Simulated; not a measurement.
# Os/LiF/Pt: predicting the conductance of a thicker barrier

**Method.** Plane waves with PAW datasets, PBE. Interfaces are relaxed in a short slab (with D3(BJ) where the barrier is layered), set between ideal electrode layers that go on as semi-infinite leads, and the zero-bias conductance G at 300 K comes from T(E) on a typed mesh. The error is the largest of the program's estimates from energy step, mesh, the leads' potential steps and neutrality; its separate bound for narrow resonances between the energies solved isn't counted and can be far larger. The lower electrode is Os (hcp 0001), the upper Pt (fcc 111) and the barrier LiF (rock salt 111), on a net of side 2.75 Å; d is the distance between the electrodes' last planes.

What is known so far:

```tsv
planes in the barrier	d (Å)	G (S/m²)	error (%)	lead step (meV)
5	8.86	1.16e11	60	51
7	11.25	4.55e9	49	51
9	13.64	1.34e8	51	51
11	16.02	4.67e6	49	51
```

Task: A further run has 13 planes, d = 18.41 Å. Fit G ∝ exp(−βd) to the rows shown and predict its conductance.

Working: Take y = ln G: 25.47, 22.24, 18.71 and 15.36. The means are d = 12.44 Å and y = 20.45; Σ(Δd Δy) = −40.43 and Σ(Δd)² = 28.49, so the slope is −1.419 Å⁻¹ (β = 1.419 Å⁻¹). At d = 18.41 Å, y = 20.45 − 1.419 × 5.97 = 11.98, or G = 1.59e5 S/m².

What the calculation gave: The run gave 1.60e5 S/m², with an error estimate of 41 % and a lead step of 51 meV. The prediction is 0.99 times that, a miss under 10 %.

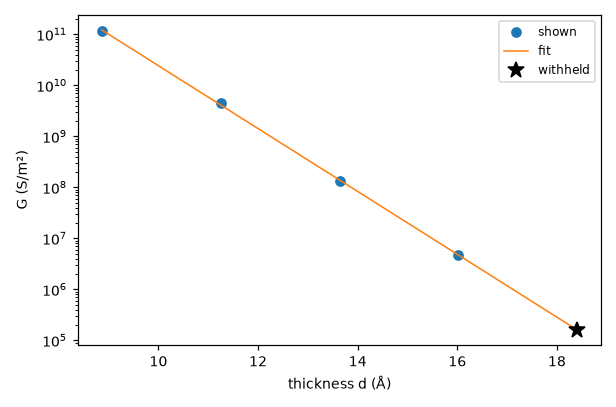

Fit and withheld run.

**Limits.** The interfaces are ideal, one cell wide, strained to a common net and relaxed from one registry with their symmetry kept. PBE's gaps are too small, so true decay constants are likely larger where the Fermi level lies deep in a gap. No spin-orbit coupling, phonons, disorder or image charges enter. The rows shown are chosen by tests on error estimates (under 100 to 120 %), lead steps (under 150 meV, though the program warns over 25), intact interfaces and, for fits, a steady trend in the rows shown; the data set holds 414 series of this kind, and not all pass.

Wall times in the study that this comes from, which may hold more runs than are used here (PBE, cutoff 420 eV), all on 4 threads of Arm Neoverse V1, shared host:

| run | formula | atoms | k-mesh | wall time |
| --- | --- | --- | --- | --- |
| cell relaxation | Os | 2 | 18×18×7 | 3.9 s |
| cell relaxation | Pt | 3 | 18×18×5 | 11 s |
| relaxation of atoms | Li4Os4Pt4F5 | 17 | 12×12×1 | 80 s |
| SCF and transmission | Li2Os11Pt8F3 | 24 | 12×12×1 | 3.4 min |
| SCF and transmission | Li3Os11Pt8F4 | 26 | 12×12×1 | 3.6 min |
| SCF and transmission | Li4Os11Pt8F5 | 28 | 12×12×1 | 3.7 min |
| SCF and transmission | Li5Os11Pt8F6 | 30 | 12×12×1 | 3.9 min |
| SCF and transmission | Li6Os11Pt8F7 | 32 | 12×12×1 | 4.1 min |

[Logs are printed without paths, hosts, clocks, repeated set-up lines and the standing remarks that a program may print on its own settings, such as how far it seeks lower states.]
